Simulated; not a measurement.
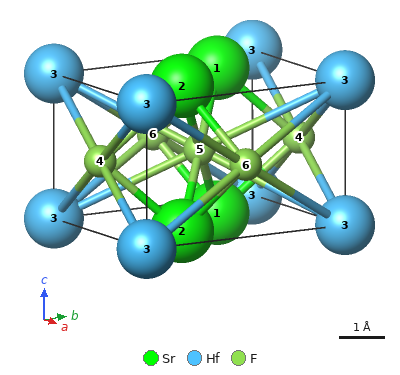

A crystal of Sr₂HfF₃ (built on the ScCo3B2 type), before the relaxation. The picture is a ball-and-stick view of the cell of the calculation, seen slightly off an axis.

Case: ScCo3B2 type (P6/mmm, No. 191).

Computed with an electronic-structure code, DFT PBE, scalar-relativistic, plane waves, PAW.

Input
```yaml
crystal:
  lattice:
    - [6.7097209461, 0.0, 0.0]
    - [-3.354860473, 5.8107887916, 0.0]
    - [0.0, 0.0, 3.2876966245]
  atoms:
    - { symbol: Sr, position: [0.3333333333, 0.6666666667, 0.0] }
    - { symbol: Sr, position: [0.6666666667, 0.3333333333, 0.0] }
    - { symbol: Hf, position: [0.0, 0.0, 0.0] }
    - { symbol: F, position: [0.5, 0.0, 0.5] }
    - { symbol: F, position: [0.5, 0.5, 0.5] }
    - { symbol: F, position: [0.0, 0.5, 0.5] }
basis:
  ecutwfc: 420
kpoints:
  mp_grid: { grid: [6, 6, 12] }
hamiltonian:
  xc: pbe
scf:
  occupations: { method: gaussian, width: 0.1 }
output:
  forces: true
  stress: true
  eigenvalues: true
relax:
  adjacent_minimum: "off"
  f_tol: 0.01
  max_steps: 80
  cell: { stress_tol: 0.05 }
```

Command:
```bash
dft run input.yaml --threads 1 --pin off --max-ram 2560MiB --backend cpu --events-out ev --progress --plain --runs-dir out
```

Where does the relaxation end?

Answer. Over 2 accepted moves (3 points after the start) the energy falls by 0.3 meV per atom. All forces vanish by symmetry, so only the cell relaxes. The pressure goes from 0.00 to 0.00 GPa. At 1 point the geometry stayed and the basis and grid were re-selected for the new cell (energy shift of 0.1 meV per atom at most each time). No atom moves by more than 0.005 Å relative to the cell. The volume changes by +0.1 %, with a = b 6.710 → 6.732 Å (+0.3 %), c 3.288 → 3.270 Å (−0.5 %). Some distances before and after: Sr1–Sr1 3.288 → 3.270 Å, Hf3–Hf3 3.288 → 3.270 Å, Hf3–F4 3.736 → 3.742 Å. The space group stays P6/mmm (No. 191). The run took 68 s on 1 thread of Arm Neoverse V1 (shared host), peak memory 0.5 GiB.

History of the run:

```tsv
step	E − E(0), meV/atom	pressure, GPa	volume, Å³/atom	note
0	0.00	0.00	21.364	
1	-0.19	0.02	21.381	
2	-0.22	0.00	21.385	
3	-0.28	0.00	21.385	same geometry, new basis
```

The structure at the end:

```
Sr Hf F
1.0
     6.73159    0.00000    0.00000
    -3.36580    5.82973    0.00000
     0.00000    0.00000    3.26967
Sr Hf F
2 1 3
Direct
  0.33333 0.66667 0.00000
  0.66667 0.33333 0.00000
  0.00000 0.00000 0.00000
  0.50000 0.00000 0.50000
  0.50000 0.50000 0.50000
  0.00000 0.50000 0.50000
```
